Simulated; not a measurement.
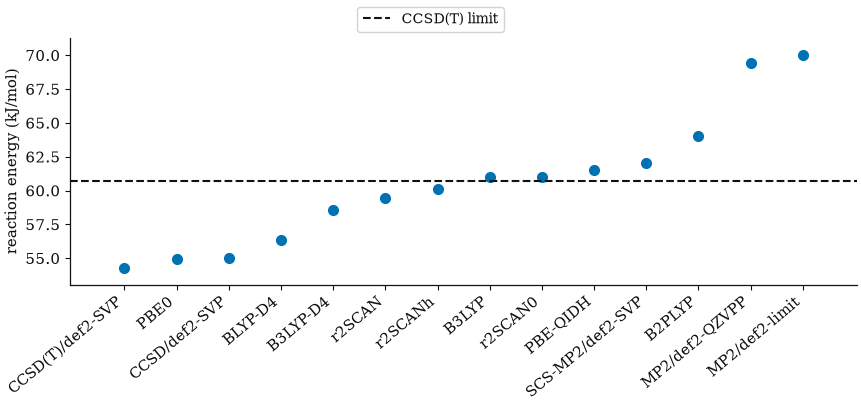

Electronic reaction energy of C₂H₈SSi (CC[SiH2]S) + SiH₄ ([SiH4]) → C₂H₁₀Si₂ (CC[SiH2][SiH3]) + H₂S (S) (SMILES in brackets) at several levels (functionals in def2-TZVPP unless a basis is named), isolated molecules at PBE0-D4 triple-zeta geometries, minima by their frequencies, no zero-point or thermal terms. The line is frozen-core CCSD(T) at the basis limit (MP2 extrapolated from triple and quadruple zeta, plus CCSD(T) less MP2 in a smaller set). PBE-QIDH and B2PLYP hold a correlation term that converges slowly with the basis, so part of the distance to the limit is basis error. No dispersion term is added to PBE0, r2SCAN, r2SCANh, B3LYP, r2SCAN0, PBE-QIDH and B2PLYP. The distance of CCSD(T)/def2-SVP, CCSD/def2-SVP, SCS-MP2/def2-SVP and MP2/def2-QZVPP to the limit includes basis error.

What range do the values span, the line included?

From 54.3 kJ/mol (CCSD(T)/def2-SVP) to 70.0 kJ/mol (MP2/def2-limit).

What do zero-point energy and temperature add?

Zero-point change −2.4 kJ/mol; at 298.15 K and 1 bar the CCSD(T) limit plus thermal terms gives an enthalpy of reaction of 60.0 and a free energy of 54.7 kJ/mol (harmonic PBE0-D4 modes, ideal gas).

Caveats: one conformer of each flexible molecule.
